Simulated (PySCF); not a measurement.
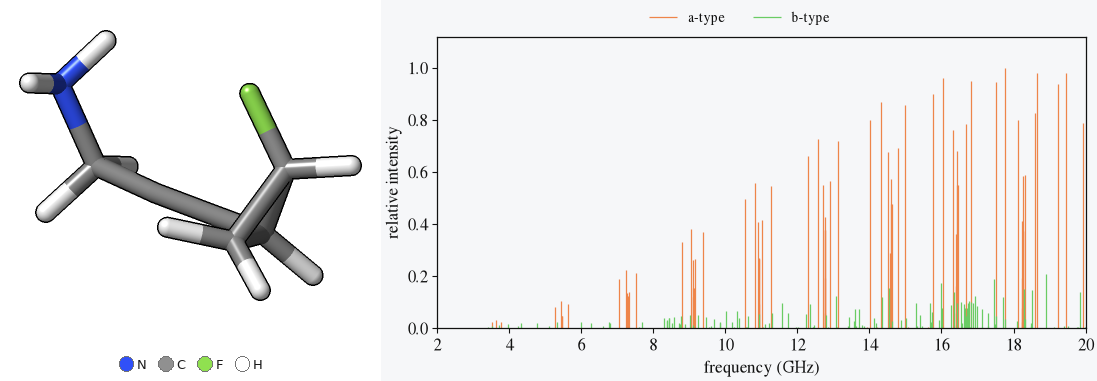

C₆H₈FN, SMILES NCC#C[C@@H]1C[C@@H]1F. Simulated rotational absorption lines between 2 and 20 GHz at 3 K: rigid rotor with the equilibrium constants and dipole of one optimised conformer (PBE0-D3(BJ)/def2-SVP, PySCF), commonest isotopes; no centrifugal distortion, hyperfine structure, internal rotation or nuclear-spin weights; lines within 1 MHz of each other are summed. Lines of different type are drawn apart.

What are the rotational constants, and what kind of rotor is it?

Rotational constants A, B, C = 4.250, 0.9706, 0.8504 GHz; Ray's κ = −0.93, a near-prolate asymmetric top.

Assign the strongest lines, as J(Ka,Kc).

```csv
GHz,upper,lower,type,relative intensity
17.75,"10(0,10)","9(0,9)",a,1.00
19.45,"11(0,11)","10(0,10)",a,0.98
18.66,"10(1,9)","9(1,8)",a,0.98
16.04,"9(0,9)","8(0,8)",a,0.96
16.82,"9(1,8)","8(1,7)",a,0.95
17.50,"10(1,10)","9(1,9)",a,0.95
19.23,"11(1,11)","10(1,10)",a,0.94
15.77,"9(1,9)","8(1,8)",a,0.90
```

Known limits of this run: coarse grid, loose stop and no frequency check, small forces are noise and the end may be a saddle.

The PBE0-D3(BJ)/def2-SVP geometry optimisation behind this (16 atoms in its input) took 85 s of wall time on one thread (processor not recorded).
